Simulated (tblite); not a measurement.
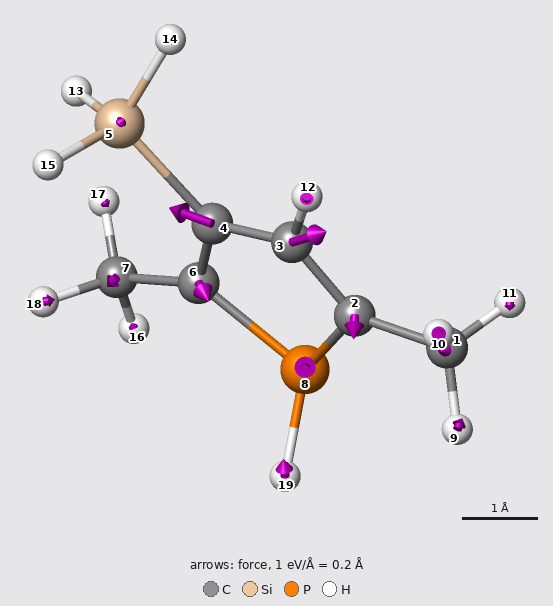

Starting geometry of C6H11PSi with the computed forces as purple arrows. Style: ball-and-stick. Shown from a free direction.

The calculation used GFN2-xTB geometry optimisation, gas phase in tblite. 

**What follows when this structure is relaxed?**

It isn't relaxed: the largest force vector, on C atoms, is 3.73 eV/Å. The final displacements have little in common with the starting forces (cosine between the two patterns 0.18). The largest move after the best rigid fit is that of H14, 0.81 Å. By element the largest moves are H 0.81 Å, P 0.22 Å, Si 0.13 Å, C 0.12 Å. Among the contacts that change: C3–C4 1.351 → 1.447 Å, P8–H19 1.463 → 1.399 Å, C2–P8 1.773 → 1.821 Å, C1–H10 1.124 → 1.088 Å. Among the angles between lasting bonds that change: C2–P8–H19 122.1° → 96.2°, C6–P8–H19 118.3° → 95.3°, H9–C1–H11 115.4° → 107.7°. Among other motions, torsion angles change about C1–C2 by about 35°, C4–Si5 by about 30°, C6–C7 by about 25°. Over 117 geometry steps the energy falls by 24.2 kcal/mol. Cost: 0.81 s on 1 thread of Arm Neoverse V2, with other jobs on the host.
